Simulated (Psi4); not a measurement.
# SiBrCl: geometry relaxation (part 1 of 4)

- system: SiBrCl
- method: PBE/def2-SVP, RKS, dispersion D4 (Psi4 1.11)

The geometry comes from this level: GFN2-xTB, rattled.

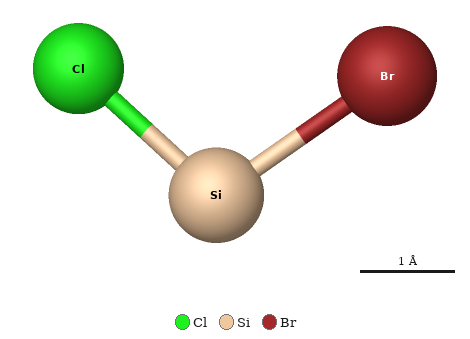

Fig. 1: The structure as given in the input (ball-and-stick view, seen on its broad side).

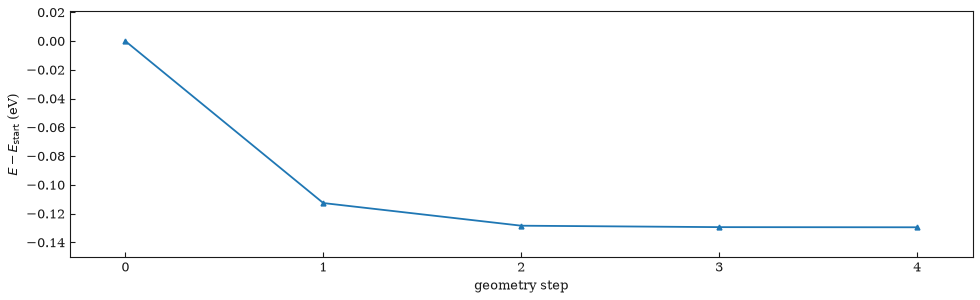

Fig. 2: Progress of the relaxation, step by step (steps are counted from 0).

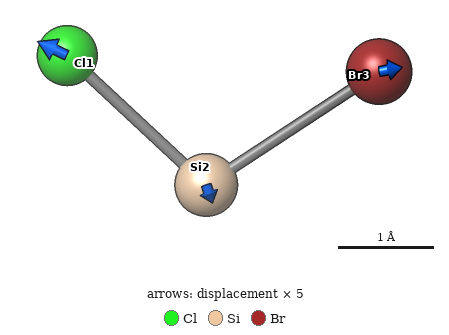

Fig. 3: The starting structure with the displacements as blue arrows, magnified 5 times (ball-and-stick view, seen at a tilt). The two geometries are laid on each other by the best rigid fit. The largest move after the best rigid fit is that of Cl1, 0.072 Å. Largest moves by element: Cl 0.072 Å, Br 0.052 Å, Si 0.043 Å. Among the contacts that change: Cl1–Si2 2.003 → 2.109 Å, Si2–Br3 2.220 → 2.280 Å. After 4 geometry steps the energy has fallen by 0.129 eV. The largest force component goes from 1.8 to 0.016 eV/Å. (Atoms are counted from 1 in the order of the input.)

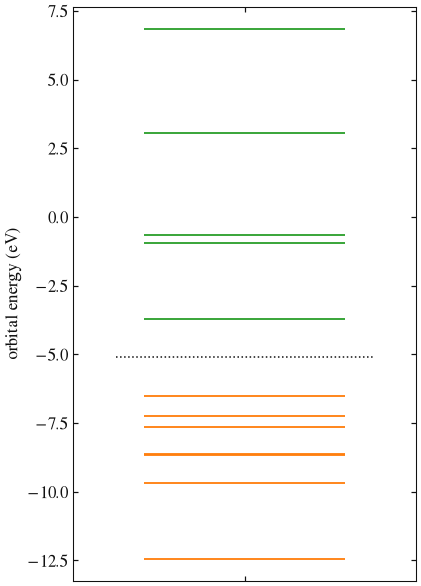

Fig. 4: Orbital energies near the frontier; the dotted line parts filled from empty levels, and levels within 0.02 eV of each other stand side by side. Highest filled −6.51 eV, lowest empty −3.71 eV, 2.80 eV apart.

The input that produced these results follows, with the program's output.

### Input file (brclsi.dat)
```
memory 3300 MB

molecule {
  0 1
  Cl     0.665493     1.405775     0.543184
  Si    -0.730894     0.299434    -0.372588
  Br     0.063229    -1.762326    -0.159565
  symmetry c1
}

set globals {
  basis                   def2-SVP
  reference               rks
  scf_type                df
  geom_maxiter            60
  max_force_g_convergence 0.0005
}

E, wfn = opt('pbe-d4', return_wfn=True)
```

Run as:
```bash
psi4 -i brclsi.dat -o brclsi.out -n 2
```

### Output
```
Psi4 1.11 release

gradient() will perform analytic gradient computation.

   => Loading Basis Set <=

    Name: DEF2-SVP
    Role: ORBITAL
    Keyword: BASIS

   => PBE-D4(BJ,EEQ)ATM: Empirical Dispersion <=

        a1 =       0.385750
        a2 =       4.806885
       alp =      16.000000
        s6 =       1.000000
        s8 =       0.959481
        s9 =       1.000000
        ga =       3.000000
        gc =       2.000000
        wf =       6.000000

         ---------------------------------------------------------
                                   SCF
                              RKS Reference
                        2 Threads,   3147 MiB Core
         ---------------------------------------------------------

  ==> Geometry <==

    Molecular point group: c1
    Full point group: Cs

    Geometry (in Angstrom), charge = 0, multiplicity = 1:

       Center              X                  Y                   Z               Mass
    ------------   -----------------  -----------------  -----------------  -----------------
         CL           0.812631328775     1.990374329216     0.000000000000    34.968852682000
         SI          -0.853621902034     0.878562479643    -0.000000000000    27.976926534650
         BR          -0.057465325767    -1.193392911123     0.000000000000    78.918337600000

  Running in c1 symmetry.

  Rotational constants: A =      0.46038  B =      0.06028  C =      0.05330 [cm^-1]
  Rotational constants: A =  13801.96379  B =   1807.22418  C =   1597.98464 [MHz]
  Nuclear repulsion =  275.089480285211948

  Charge       = 0
  Multiplicity = 1
  Electrons    = 66
  Nalpha       = 33
  Nbeta        = 33

  ==> Algorithm <==

  SCF Algorithm Type is DF.
  DIIS enabled.
  MOM disabled.
  Fractional occupation disabled.
  Guess Type is SAD.
  Energy threshold   = 1.00e-08
  Density threshold  = 1.00e-08
  Integral threshold = 1.00e-12

  ==> Primary Basis <==

  Basis Set: DEF2-SVP
    Blend: DEF2-SVP
    Number of shells: 28
    Number of basis functions: 68
    Number of Cartesian functions: 73
    Spherical Harmonics?: true
    Max angular momentum: 2

  ==> DFT Potential <==

   => LibXC <=

    Version 7.1.2

   => Composite Functional: PBE-D4BJEEQATM <=

    PBE GGA Exchange-Correlation Functional

    Deriv               =              1
    GGA                 =           TRUE
    Meta                =          FALSE

    Exchange Hybrid     =          FALSE
    MP2 Hybrid          =          FALSE

   => Exchange Functionals <=

    1.0000     XC_GGA_X_PBE

   => Correlation Functionals <=

    1.0000     XC_GGA_C_PBE

   => LibXC Density Thresholds  <==

    XC_GGA_C_PBE:  1.00E-12
    XC_GGA_X_PBE:  1.00E-15

   => Molecular Quadrature <=

    Radial Scheme          =       TREUTLER
    Pruning Scheme         =           NONE
    Nuclear Scheme         =       TREUTLER

    Blocking Scheme        =         OCTREE
    BS radius alpha        =              1
    Pruning alpha          =              1
    Radial Points          =             75
    Spherical Points       =            302
    Total Points           =          62392
    Total Blocks           =            547
    Max Points             =            256
    Max Functions          =             65
    Weights Tolerance      =       1.00E-15

   => Loading Basis Set <=

    Name: (DEF2-SVP AUX)
    Role: JKFIT
    Keyword: DF_BASIS_SCF

  ==> Integral Setup <==

  DFHelper Memory: AOs need 0.020 GiB; user supplied 2.218 GiB.
  SCF_SUBTYPE=INCORE selected. In-core MEM_DF algorithm will be used.
  Using in-core AOs.

  ==> MemDFJK: Density-Fitted J/K Matrices <==

    J tasked:                   Yes
    K tasked:                    No
    wK tasked:                   No
    Memory [MiB]:              2271
    Algorithm:                 Core
    Schwarz Cutoff:           1E-12
    Mask sparsity (%):       5.2768
    Fitting Condition:        1E-10

   => Auxiliary Basis Set <=

  Basis Set: (DEF2-SVP AUX)
    Blend: DEF2-UNIVERSAL-JKFIT
    Number of shells: 136
    Number of basis functions: 522
    Number of Cartesian functions: 681
    Spherical Harmonics?: true
    Max angular momentum: 5

  Cached 100.0% of DFT collocation blocks in 0.087 [GiB].

  Minimum eigenvalue in the overlap matrix is 1.7890833211E-02.
  Reciprocal condition number of the overlap matrix is 5.3516213280E-03.
    Using symmetric orthogonalization.

  ==> Pre-Iterations <==

  SCF Guess: Superposition of Atomic Densities via on-the-fly atomic UHF (no occupation information).

   -------------------------
    Irrep   Nso     Nmo
   -------------------------
     A         68      68
   -------------------------
    Total      68      68
   -------------------------

  ==> Iterations <==

                           Total Energy        Delta E     RMS |[F,P]|

   @DF-RKS iter SAD: -3321.19714200342651   -3.32120e+03   0.00000e+00
   @DF-RKS iter   1: -3322.27137936672852   -1.07424e+00   2.14912e-02 ADIIS/DIIS
   @DF-RKS iter   2: -3321.67946569341757    5.91914e-01   2.73572e-02 ADIIS/DIIS
   @DF-RKS iter   3: -3322.54275810240870   -8.63292e-01   4.95027e-03 ADIIS/DIIS
   @DF-RKS iter   4: -3322.63570904378548   -9.29509e-02   1.33462e-03 ADIIS/DIIS
   @DF-RKS iter   5: -3322.64053935000447   -4.83031e-03   3.95235e-04 ADIIS/DIIS
   @DF-RKS iter   6: -3322.64101628873914   -4.76939e-04   7.76384e-05 DIIS
   @DF-RKS iter   7: -3322.64103041678527   -1.41280e-05   4.54537e-05 DIIS
   @DF-RKS iter   8: -3322.64103684984411   -6.43306e-06   8.46977e-06 DIIS
   @DF-RKS iter   9: -3322.64103705827529   -2.08431e-07   1.41034e-06 DIIS
   @DF-RKS iter  10: -3322.64103706420610   -5.93081e-09   2.89562e-07 DIIS
   @DF-RKS iter  11: -3322.64103706459173   -3.85626e-10   3.62634e-08 DIIS
   @DF-RKS iter  12: -3322.64103706459309   -1.36424e-12   9.95389e-09 DIIS
  Energy and wave function converged.

  ==> Post-Iterations <==

   Electrons on quadrature grid:
      Ntotal   =   65.9999946700 ; deviation = -5.330e-06

    Orbital Energies [Eh]
    ---------------------

    Doubly Occupied:

       1A   -480.944006     2A   -100.654367     3A    -65.462202
       4A    -61.785617     5A    -55.714808     6A    -55.713704
       7A    -55.712715     8A     -9.193251     9A     -8.411176
      10A     -7.019779    11A     -7.016169    12A     -7.013554
      13A     -6.287673    14A     -6.283076    15A     -6.279974
      16A     -5.114454    17A     -3.531544    18A     -3.529094
      19A     -3.525453    20A     -2.490899    21A     -2.489932
      22A     -2.487708    23A     -2.484180    24A     -2.483899
      25A     -0.781909    26A     -0.717404    27A     -0.462675
      28A     -0.363854    29A     -0.333041    30A     -0.329211
      31A     -0.284434    32A     -0.268382    33A     -0.228996

    Virtual:

      34A     -0.126470    35A     -0.019085    36A     -0.000163
      37A      0.105962    38A      0.252624    39A      0.280786
      40A      0.293636    41A      0.316150    42A      0.323875
      43A      0.334829    44A      0.380293    45A      0.436459
      46A      0.478665    47A      0.489099    48A      0.500119
      49A      0.534529    50A      0.539930    51A      0.597263
      52A      0.621008    53A      0.640492    54A      0.666151
      55A      0.709034    56A      0.711787    57A      0.748186
      58A      0.811765    59A      0.870905    60A      0.904027
      61A      0.933970    62A      1.002572    63A      1.264402
      64A      3.296540    65A      3.298846    66A      3.342164
      67A      3.354272    68A      3.527023

    Final Occupation by Irrep:
              A
    DOCC [    33 ]
    NA   [    33 ]
    NB   [    33 ]

  @DF-RKS Final Energy: -3322.64103706459309

   => Energetics <=

    Nuclear Repulsion Energy =            275.0894802852119483
    One-Electron Energy =               -5166.6168624693909806
    Two-Electron Energy =                1708.6630667397726029
    DFT Exchange-Correlation Energy =    -139.7727980937148970
    Empirical Dispersion Energy =          -0.0039235264714644
    VV10 Nonlocal Energy =                  0.0000000000000000
    Total Energy =                      -3322.6410370645930925

Computation Completed

Properties will be evaluated at   0.000000,   0.000000,   0.000000 [a0]

Properties computed using the SCF density matrix

 Multipole Moments:

 ------------------------------------------------------------------------------------
     Multipole            Electronic (a.u.)      Nuclear  (a.u.)        Total (a.u.)
 ------------------------------------------------------------------------------------

 L = 1.  Multiply by 2.5417464519 to convert [e a0] to [Debye]
 Dipole X            :          0.2123501           -0.2782819           -0.0659318
 Dipole Y            :         -8.0873722            8.2533532            0.1659810
 Dipole Z            :         -0.0000000           -0.0000000           -0.0000000
 Magnitude           :                                                    0.1785965

 ------------------------------------------------------------------------------------

	total time  =         20 seconds =       0.33 minutes

         ------------------------------------------------------------
                                   SCF GRAD
         ------------------------------------------------------------

  ==> Geometry <==

    Molecular point group: c1
    Full point group: Cs

    Geometry (in Angstrom), charge = 0, multiplicity = 1:

       Center              X                  Y                   Z               Mass
    ------------   -----------------  -----------------  -----------------  -----------------
         CL           0.812631328775     1.990374329216     0.000000000000    34.968852682000
         SI          -0.853621902034     0.878562479643    -0.000000000000    27.976926534650
         BR          -0.057465325767    -1.193392911123     0.000000000000    78.918337600000

  Nuclear repulsion =  275.089480285211948

  ==> Basis Set <==

  Basis Set: DEF2-SVP
    Blend: DEF2-SVP
    Number of shells: 28
    Number of basis functions: 68
    Number of Cartesian functions: 73
    Spherical Harmonics?: true
    Max angular momentum: 2

  ==> DFJKGrad: Density-Fitted SCF Gradients <==

    Gradient:                    1
    J tasked:                  Yes
    K tasked:                   No
    wK tasked:                  No
    Integrals threads:           2
    Memory [MiB]:             2360
    Schwarz Cutoff:          1E-12
    Fitting Condition:       1E-10

   => Auxiliary Basis Set <=

  Basis Set: (DEF2-SVP AUX)
    Blend: DEF2-UNIVERSAL-JKFIT
    Number of shells: 136
    Number of basis functions: 522
    Number of Cartesian functions: 681
    Spherical Harmonics?: true
    Max angular momentum: 5

   => Molecular Quadrature <=

    Radial Scheme          =       TREUTLER
    Pruning Scheme         =           NONE
    Nuclear Scheme         =       TREUTLER

    Blocking Scheme        =         OCTREE
    BS radius alpha        =              1
    Pruning alpha          =              1
    Radial Points          =             75
    Spherical Points       =            302
    Total Points           =          62392
    Total Blocks           =            547
    Max Points             =            256
    Max Functions          =             65
    Weights Tolerance      =       1.00E-15

  -Total Gradient:
     Atom            X                  Y                   Z
    ------   -----------------  -----------------  -----------------
       1       -0.033700516346    -0.022927974460     0.000000000002
       2        0.039780039809     0.005671013517    -0.000000000003
       3       -0.006230067783     0.017209153713     0.000000000001

	total time  =          3 seconds =       0.05 minutes

    			-----------------------------------------

    			 OPTKING 3.0: for geometry optimizations

    			        with contributions from

    			-----------------------------------------

	                            ===> Fragment 1 <==

	 Z (Atomic Numbers)          Masses                          Geom
	      17.000000            34.968853          1.53565065  3.76126237  0.00000000
	      14.000000            27.976927         -1.61311161  1.66024247 -0.00000000
	      35.000000            78.918338         -0.10859373 -2.25518576  0.00000000

	 - Coordinate -           - BOHR/RAD -       - ANG/DEG -
	 R(1,2)           =         3.785365           2.003129
	 R(2,3)           =         4.194538           2.219654
	 B(1,2,3)         =         1.792346         102.693847

	        --- Internal Coordinate Step in ANG or DEG, aJ/ANG or AJ/DEG ---
	-------------------------------------------------------------------------------
	           Coordinate      Previous         Force          Change          New
	           ----------      --------        ------          ------        ------
	               R(1,2)       2.00313        0.33525        0.06172       2.06485
	               R(2,3)       2.21965        0.15085        0.05185       2.27151
	             B(1,2,3)     102.69385        0.00012        0.35039     103.04424
	-------------------------------------------------------------------------------

	                                 ==> Convergence Check <==

	Measures of convergence in internal coordinates in au.

	Criteria marked as inactive (o), active & met (*), and active & unmet ( ).

	----------------------------------------------------------------------------------------------~
	   Step    Total Energy     Delta E     Max Force     RMS Force      Max Disp      RMS Disp   ~
	----------------------------------------------------------------------------------------------~
	  Convergence Criteria              o    5.00e-04 *             o             o             o~
	----------------------------------------------------------------------------------------------~
	     1   -3322.64103706   -3.32e+03 o    4.07e-02      2.58e-02 o    1.17e-01 o    8.80e-02 o  ~
	----------------------------------------------------------------------------------------------

Next Geometry in Ang
	Fragment 1 (Ang)

	   Cl   0.8377406763   2.0352884988   0.0000000000
	   Si  -0.8742008594   0.8807949528  -0.0000000000
	   Br  -0.0619957159  -1.2405395539   0.0000000000

    Structure for next step:
    Molecular point group: c1
    Full point group: Cs

    Geometry (in Angstrom), charge = 0, multiplicity = 1:

    CL           0.838129934397     2.050004552393     0.000000000000
    SI          -0.873811601258     0.895511006450    -0.000000000000
    BR          -0.061606457746    -1.225823500221     0.000000000000

gradient() will perform analytic gradient computation.

  ==> Geometry <==

    Molecular point group: c1
    Full point group: Cs

    Geometry (in Angstrom), charge = 0, multiplicity = 1:

       Center              X                  Y                   Z               Mass
    ------------   -----------------  -----------------  -----------------  -----------------
         CL           0.838129934397     2.050004552393     0.000000000000    34.968852682000
         SI          -0.873811601258     0.895511006450    -0.000000000000    27.976926534650
         BR          -0.061606457746    -1.225823500221     0.000000000000    78.918337600000

  Running in c1 symmetry.

  Rotational constants: A =      0.43883  B =      0.05699  C =      0.05044 [cm^-1]
  Rotational constants: A =  13155.78528  B =   1708.57534  C =   1512.18414 [MHz]
  Nuclear repulsion =  267.830279653742537

  Charge       = 0
  Multiplicity = 1
  Electrons    = 66
  Nalpha       = 33
  Nbeta        = 33
```

Timing: the Psi4 run behind this (3 atoms in its input) needed 73 s of wall time on 2 threads of AMD EPYC (Zen 3). The host was shared with other jobs, which can slow a run.
